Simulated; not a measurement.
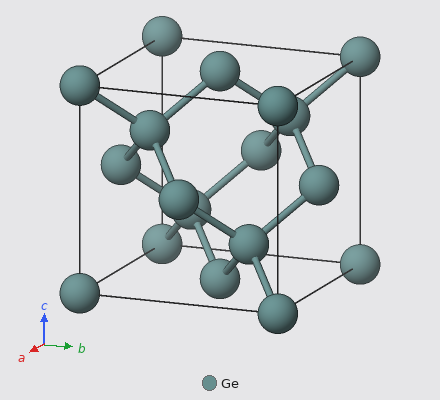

Ge (Fd-3m, No. 227): a calculation's starting geometry.

```cif
data_structure
_symmetry_space_group_name_H-M 'Fd-3m:1'
_symmetry_Int_Tables_number 227
_cell_length_a 5.6296
_cell_length_b 5.6296
_cell_length_c 5.6296
_cell_angle_alpha 90.000
_cell_angle_beta 90.000
_cell_angle_gamma 90.000
_cell_volume 178.41
loop_
_atom_site_label
_atom_site_type_symbol
_atom_site_symmetry_multiplicity
_atom_site_Wyckoff_symbol
_atom_site_fract_x
_atom_site_fract_y
_atom_site_fract_z
_atom_site_occupancy
Ge1 Ge 8 a 0.00000 0.00000 0.00000 1
```

### What will a Z-contrast image along [111] show? The image is simulated as a sum over atoms of Z^1.7, blurred by a 1.30 Å probe (no channelling). The probe carries 15 % of its weight in a tail 2.5 times as wide. Shot noise was added.

The columns repeat on a hexagonal net with a repeat of 2.30 Å (plane group p6mm). All columns are alike (Ge). The shortest distance between visible columns is 2.30 Å in projection. Along the beam the structure repeats every 9.75 Å (by the cell; the image doesn't show it).

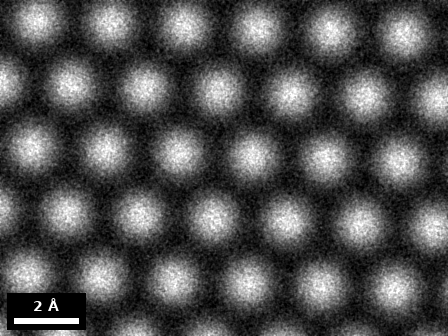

The simulated image.

Time and hardware: a run of the calculation behind this (2 atoms in its input) took 0.92 s of wall time on 4 threads (processor not recorded). The program was a development build.
